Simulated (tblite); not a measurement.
# Geometry relaxation of C5H11OSi

The run: geometry relaxation of C5H11OSi, multiplicity 2. Method and program: GFN2-xTB geometry optimisation, gas phase (tblite 0.8.0).

It belongs to a series of runs on one base structure; here: H removed from Si.

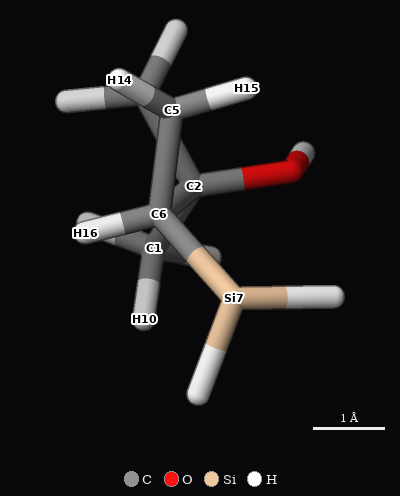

Figure 1. The input geometry (stick view, seen at an oblique angle; atoms are numbered from 1 in the order of the input).

Input
```
{"job": {"kind": "relax", "xc": "GFN2-xTB", "basis": "xTB"}, "charge": 0, "multiplicity": 2}
C     -1.705000    -0.462200    -0.246200
C     -0.279000    -0.428900     0.151700
O     -0.037700    -0.693800     1.508900
C      0.698700    -1.192100    -0.703200
C      1.669400    -0.063400    -0.382100
C      0.422900     0.810100    -0.381100
Si     0.438400     2.270400     0.744500
H     -1.913000    -0.984200    -1.182200
H     -2.274100    -0.910600     0.610700
H     -2.045900     0.606800    -0.311000
H     -0.553800    -1.531800     1.708000
H      0.405700    -1.155200    -1.771700
H      1.002000    -2.187100    -0.322500
H      2.377900     0.115100    -1.214400
H      2.102800    -0.234200     0.612400
H      0.168200     1.084500    -1.398600
H     -0.740700     3.094800     0.402800
H      0.254300     1.868100     2.162400
```

The first line tells a small driver script what to run in tblite; the rest is the geometry in Å.

Run on 1 CPU thread, shared host.

Run as:
```bash
OMP_NUM_THREADS=1 python <driver script> task.json out
```

Log
```
step      E/eV     max force
  0    -598.65755    2.467
  1    -598.94781    1.216
  2    -599.07353    0.771
  3    -599.16261    0.615
  4    -599.23047    0.517
  5    -599.27169    0.441
  6    -599.29486    0.328
  7    -599.31023    0.246
  8    -599.32097    0.250
  9    -599.33136    0.285
 10    -599.34209    0.325
 11    -599.35324    0.253
 12    -599.36427    0.270
 13    -599.37453    0.258
 14    -599.38391    0.306
 15    -599.39234    0.285
 16    -599.39886    0.179
 17    -599.40408    0.186
 18    -599.40964    0.181
 19    -599.41612    0.234
 20    -599.42313    0.229
 21    -599.43013    0.198
 22    -599.43692    0.174
 23    -599.44400    0.220
 24    -599.45142    0.227
 25    -599.45780    0.210
 26    -599.46311    0.183
 27    -599.46859    0.172
 28    -599.47554    0.190
 29    -599.48390    0.220
 30    -599.49219    0.189
 31    -599.49901    0.263
 32    -599.50643    0.315
 33    -599.51461    0.285
 34    -599.52556    0.184
 35    -599.52997    0.170
 36    -599.53793    0.215
 37    -599.54431    0.289
 38    -599.54899    0.221
 39    -599.54519    0.354
 40    -599.55458    0.111
 41    -599.55677    0.115
 42    -599.56316    0.126
 43    -599.56596    0.171
 44    -599.56982    0.172
 45    -599.57383    0.142
 46    -599.57987    0.150
 47    -599.58696    0.220
 48    -599.58543    0.345
 49    -599.59720    0.215
 50    -599.60141    0.174
 51    -599.61072    0.164
 52    -599.61452    0.147
 53    -599.61911    0.224
 54    -599.62247    0.173
 55    -599.62635    0.188
 56    -599.63221    0.220
 57    -599.63595    0.094
 58    -599.63813    0.132
 59    -599.63916    0.176
 60    -599.64013    0.080
 61    -599.64166    0.087
 62    -599.64347    0.125
 63    -599.64560    0.116
 64    -599.64733    0.097
 65    -599.64860    0.082
 66    -599.64974    0.072
 67    -599.65104    0.120
 68    -599.65240    0.092
 69    -599.65366    0.086
 70    -599.65474    0.086
 71    -599.65566    0.085
 72    -599.65648    0.068
 73    -599.65720    0.058
 74    -599.65787    0.062
 75    -599.65853    0.067
 76    -599.65924    0.068
 77    -599.66005    0.078
 78    -599.66116    0.092
 79    -599.66279    0.103
 80    -599.66525    0.124
 81    -599.66839    0.134
 82    -599.67128    0.107
 83    -599.67287    0.099
 84    -599.67374    0.107
 85    -599.67476    0.108
 86    -599.67584    0.077
 87    -599.67675    0.065
 88    -599.67717    0.047
 89    -599.67760    0.034
 90    -599.67799    0.037
 91    -599.67836    0.047
 92    -599.67867    0.041
 93    -599.67892    0.037
 94    -599.67916    0.035
 95    -599.67940    0.037
 96    -599.67962    0.035
 97    -599.67984    0.036
 98    -599.68021    0.036
 99    -599.68076    0.058
100    -599.68146    0.071
101    -599.68205    0.066
102    -599.68251    0.050
103    -599.68292    0.069
104    -599.68342    0.067
105    -599.68388    0.056
106    -599.68423    0.040
107    -599.68443    0.039
108    -599.68459    0.040
109    -599.68472    0.032
110    -599.68485    0.027
111    -599.68495    0.026
112    -599.68503    0.030
113    -599.68514    0.041
114    -599.68533    0.046
115    -599.68560    0.045
116    -599.68591    0.034
117    -599.68614    0.028
118    -599.68631    0.041
119    -599.68648    0.051
120    -599.68667    0.049
121    -599.68686    0.035
122    -599.68699    0.021
123    -599.68707    0.023
124    -599.68712    0.015
125    -599.68715    0.010
126    -599.68718    0.010
127    -599.68719    0.010
128    -599.68720    0.009
```

Trajectory as extended XYZ (Å, eV, eV/Å), 6 of the 129 frames kept, from step=0 to step=128
```
18
Properties=species:S:1:pos:R:3:forces:R:3 step=0 energy=-598.65755
C    -1.7050   -0.4622   -0.2462   -2.1200   0.6160   1.1020
C    -0.2790   -0.4289    0.1517   -0.4040  -0.1160  -1.0450
O    -0.0377   -0.6938    1.5089   -1.1560  -0.9030   0.3540
C     0.6987   -1.1921   -0.7032    0.9120  -1.5970  -0.0940
C     1.6694   -0.0634   -0.3821    0.8930  -0.3950  -1.7250
C     0.4229    0.8101   -0.3811    1.3370   0.9100   1.1710
Si    0.4384    2.2704    0.7445   -0.7760   0.7370   1.2430
H    -1.9130   -0.9842   -1.1822    0.0550   0.1150   0.3070
H    -2.2741   -0.9106    0.6107    0.0110   0.1420  -0.9530
H    -2.0459    0.6068   -0.3110   -0.0480  -1.0060  -0.1280
H    -0.5538   -1.5318    1.7080    0.9030   1.2590  -0.1120
H     0.4057   -1.1552   -1.7717    0.2630  -0.4900   0.6680
H     1.0020   -2.1871   -0.3225   -0.2920   0.1680  -0.5710
H     2.3779    0.1151   -1.2144    0.1910   0.1100   0.8470
H     2.1028   -0.2342    0.6124    0.0830   0.4070  -0.5830
H     0.1682    1.0845   -1.3986   -0.3380  -0.2840  -0.0610
H    -0.7407    3.0948    0.4028    0.1900   0.1230  -0.0180
H     0.2543    1.8681    2.1624    0.2960   0.2060  -0.4040
18
Properties=species:S:1:pos:R:3:forces:R:3 step=26 energy=-599.46311
C    -1.8074   -0.5043   -0.3773    0.1240  -0.0080   0.0090
C    -0.3572   -0.3981    0.0893    0.0590   0.0660   0.0800
O    -0.2729   -0.5062    1.4966   -0.0390   0.0470   0.0740
C     0.7098   -1.2744   -0.5947   -0.0440   0.0090   0.0280
C     1.6748   -0.0794   -0.5248   -0.0380  -0.0410  -0.0140
C     0.4597    0.8500   -0.3183    0.0610   0.0310   0.0200
Si    0.4781    2.2587    0.9513   -0.1780  -0.0100  -0.0050
H    -1.8473   -0.9437   -1.3714   -0.1070   0.0980  -0.0030
H    -2.3721   -1.1308    0.3129   -0.0050  -0.0210  -0.0770
H    -2.2650    0.4839   -0.3886   -0.0010  -0.0720  -0.0300
H    -0.3786   -1.4310    1.7431   -0.0590  -0.0010   0.0550
H     0.4206   -1.5293   -1.6128    0.0890   0.0350  -0.0330
H     0.9810   -2.1891   -0.0658    0.1040   0.0430   0.0250
H     2.2969    0.1043   -1.3994   -0.0650   0.0000  -0.0230
H     2.3140   -0.1184    0.3578   -0.0670  -0.0330  -0.0380
H     0.1097    1.2328   -1.2811    0.0060  -0.0690   0.0250
H    -0.6106    3.1729    0.5881    0.0500   0.0380   0.0030
H     0.4578    2.0085    2.3837    0.1100  -0.1110  -0.0960
18
Properties=species:S:1:pos:R:3:forces:R:3 step=51 energy=-599.61072
C    -1.7607   -0.5888   -0.6084    0.0370  -0.0290  -0.0260
C    -0.4424   -0.3492    0.1156    0.1410  -0.0220   0.0810
O    -0.6380   -0.2771    1.5149   -0.0180  -0.0340  -0.0410
C     0.7431   -1.2577   -0.2865    0.0090   0.0140   0.0380
C     1.5563   -0.0181   -0.6892    0.0140  -0.0810   0.0000
C     0.3505    0.8874   -0.3612    0.1010  -0.0300  -0.0080
Si    0.6520    2.1742    0.9925   -0.0900   0.0270   0.0740
H    -1.6326   -0.5065   -1.6849    0.0550  -0.0340   0.0110
H    -2.1555   -1.5769   -0.3820   -0.0290  -0.0560   0.0470
H    -2.4794    0.1613   -0.2889   -0.0540   0.0150   0.0320
H    -0.8273   -1.1584    1.8587   -0.0580   0.0770  -0.0320
H     0.5274   -1.9428   -1.1053   -0.0340   0.0230   0.0310
H     1.1685   -1.8178    0.5500   -0.0710   0.0210  -0.0810
H     1.9036   -0.0207   -1.7240   -0.1160   0.0900   0.0600
H     2.4139    0.1594   -0.0396   -0.0050  -0.0200  -0.0570
H    -0.1202    1.3209   -1.2430    0.1140   0.0890  -0.0400
H    -0.4333    3.1429    1.1103   -0.0020  -0.0660   0.0070
H     1.1654    1.6742    2.2593    0.0070   0.0170  -0.0950
18
Properties=species:S:1:pos:R:3:forces:R:3 step=77 energy=-599.66005
C    -1.7131   -0.6271   -0.6445   -0.0010   0.0150  -0.0320
C    -0.4387   -0.3026    0.1215    0.0040  -0.0040   0.0040
O    -0.6903   -0.1443    1.5031   -0.0140   0.0000  -0.0270
C     0.7521   -1.2271   -0.2150    0.0170  -0.0020  -0.0050
C     1.5385   -0.0221   -0.7483   -0.0140   0.0340  -0.0010
C     0.3712    0.9115   -0.3771    0.0010   0.0140   0.0400
Si    0.6597    2.1299    1.0439   -0.0140   0.0450  -0.0330
H    -1.5341   -0.5136   -1.7097   -0.0270  -0.0470  -0.0480
H    -2.0276   -1.6551   -0.4535   -0.0220   0.0660   0.0360
H    -2.5114    0.0543   -0.3539    0.0160  -0.0160   0.0220
H    -1.1519   -0.9160    1.8490    0.0030  -0.0160  -0.0160
H     0.5159   -1.9878   -0.9579    0.0400  -0.0080   0.0160
H     1.2005   -1.7021    0.6558   -0.0260   0.0100   0.0320
H     1.7510   -0.0714   -1.8151    0.0060   0.0090  -0.0070
H     2.4675    0.1776   -0.2163   -0.0050  -0.0030  -0.0150
H    -0.0833    1.4039   -1.2386    0.0030  -0.0310   0.0210
H    -0.5435    2.8803    1.3809    0.0300  -0.0400   0.0130
H     1.4288    1.6179    2.1643    0.0050  -0.0270   0.0000
18
Properties=species:S:1:pos:R:3:forces:R:3 step=102 energy=-599.68251
C    -1.6851   -0.6489   -0.7315   -0.0200  -0.0060   0.0060
C    -0.4728   -0.2757    0.1116   -0.0130  -0.0030   0.0210
O    -0.8306   -0.1014    1.4676   -0.0120   0.0020   0.0030
C     0.7635   -1.1708   -0.1178   -0.0140  -0.0050  -0.0060
C     1.4814    0.0064   -0.7926   -0.0190  -0.0190   0.0100
C     0.3350    0.9429   -0.3724   -0.0090  -0.0070  -0.0120
Si    0.7055    2.0838    1.0928   -0.0020  -0.0090   0.0170
H    -1.4178   -0.6971   -1.7848    0.0150  -0.0070   0.0420
H    -2.0763   -1.6212   -0.4251    0.0090   0.0380  -0.0190
H    -2.4669    0.0987   -0.6025    0.0200  -0.0160   0.0050
H    -1.2015   -0.9190    1.8196    0.0060   0.0310  -0.0280
H     0.5850   -2.0455   -0.7426    0.0470   0.0100   0.0140
H     1.2274   -1.4814    0.8174   -0.0050   0.0040  -0.0080
H     1.5719   -0.1188   -1.8704    0.0120   0.0350  -0.0200
H     2.4604    0.2513   -0.3834   -0.0010  -0.0210  -0.0140
H    -0.1317    1.4791   -1.1983   -0.0290  -0.0120  -0.0240
H    -0.4706    2.7399    1.6416    0.0250  -0.0110  -0.0100
H     1.6144    1.4841    2.0591   -0.0100  -0.0070   0.0230
18
Properties=species:S:1:pos:R:3:forces:R:3 step=128 energy=-599.68720
C    -1.6623   -0.6671   -0.7480   -0.0040   0.0020  -0.0010
C    -0.4763   -0.2703    0.1190   -0.0030   0.0000   0.0020
O    -0.8652   -0.0857    1.4639   -0.0010   0.0020   0.0020
C     0.7775   -1.1471   -0.0884    0.0030  -0.0010   0.0000
C     1.4504    0.0150   -0.8303    0.0000   0.0000   0.0020
C     0.3220    0.9521   -0.3668    0.0030   0.0000   0.0010
Si    0.7454    2.0440    1.1225    0.0000   0.0010   0.0020
H    -1.3584   -0.7425   -1.7885   -0.0020   0.0010  -0.0020
H    -2.0625   -1.6312   -0.4314    0.0010   0.0020   0.0000
H    -2.4474    0.0824   -0.6627   -0.0010  -0.0020  -0.0010
H    -1.2821   -0.8869    1.7993    0.0010  -0.0030   0.0030
H     0.6267   -2.0629   -0.6580   -0.0020   0.0000   0.0020
H     1.2639   -1.3850    0.8563    0.0010   0.0020   0.0010
H     1.4727   -0.1307   -1.9099    0.0030   0.0040   0.0010
H     2.4531    0.2703   -0.4908   -0.0030   0.0000  -0.0060
H    -0.1660    1.5112   -1.1659    0.0030  -0.0010   0.0010
H    -0.3944    2.7629    1.6675    0.0010  -0.0070  -0.0060
H     1.5942    1.3777    2.1006   -0.0010  -0.0010   0.0000
```

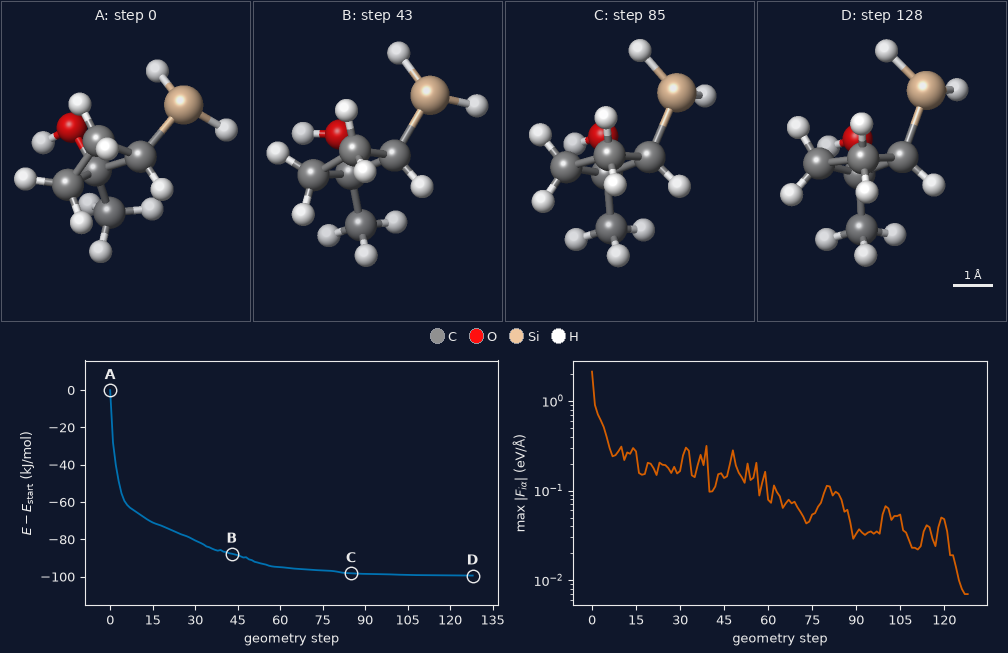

Figure 2. Frames of the relaxation (ball-and-stick view, seen at a tilt) above the curves, on which the letters mark them (steps are counted from 0).

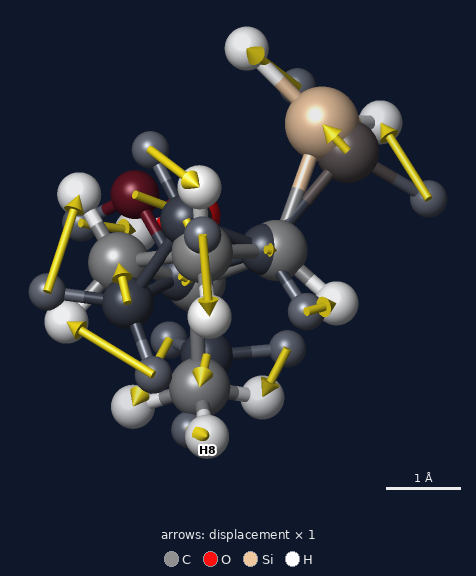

Figure 3. Start (faint) and end (solid) with the displacements as yellow arrows, at true length (ball-and-stick view, seen at a tilt). The two geometries are laid on each other by the best rigid fit. The energy falls by 99.3 kJ/mol in 128 geometry steps. Largest force component: 2.1 eV/Å at the start, 0.007 eV/Å at the end. The atom that moves furthest after the best rigid fit is H12 (1.48 Å). By element the largest moves are H 1.48 Å, O 1.04 Å, C 0.64 Å, Si 0.51 Å. Distances before and after: C6–Si7 1.844 → 1.895 Å, C1–C2 1.481 → 1.522 Å, O3–H11 1.004 → 0.963 Å, C2–C4 1.506 → 1.544 Å. Among the angles that change: H17–Si7–H18 105.8° → 115.6°, H14–C5–H15 116.9° → 108.7°, C2–C6–Si7 115.8° → 109.0°. (Atoms are counted from 1 in the order of the input.)

Key numbers

- outcome: converged
- total energy: −599.6872 eV
- wall time: 0.86 s
- peak memory: 0.17 GiB

Hardware: one thread of Arm Neoverse V1. The machine was shared with other jobs.
